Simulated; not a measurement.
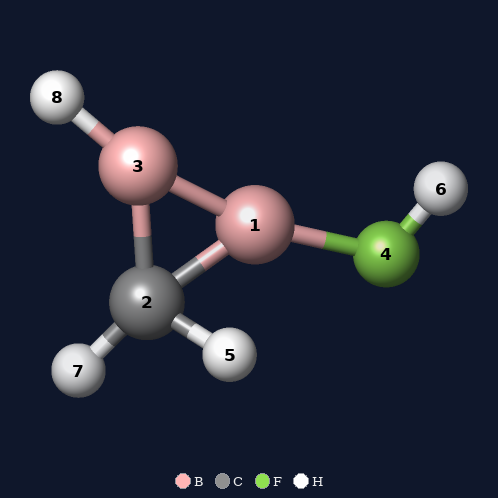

The species has charge +1 and is a spin singlet. The geometry was computed by an optimisation with PBE0-D4/def2-TZVP. No frequency run is at hand to confirm it as a minimum.

Which atoms are bonded, and how long are the bonds?

```
 bond  length (Å)
B1–C2       1.476
B1–B3       1.528
B1–F4       1.521
C2–B3       1.549
C2–H5       1.143
C2–H7       1.085
B3–H8       1.174
F4–H6       0.953
```

A run of the PBE0-D4/def2-TZVP calculation behind this (8 atoms in its input) took 39 s of wall time on 2 threads of Arm Neoverse V1. The host was shared, and the program was a development build.
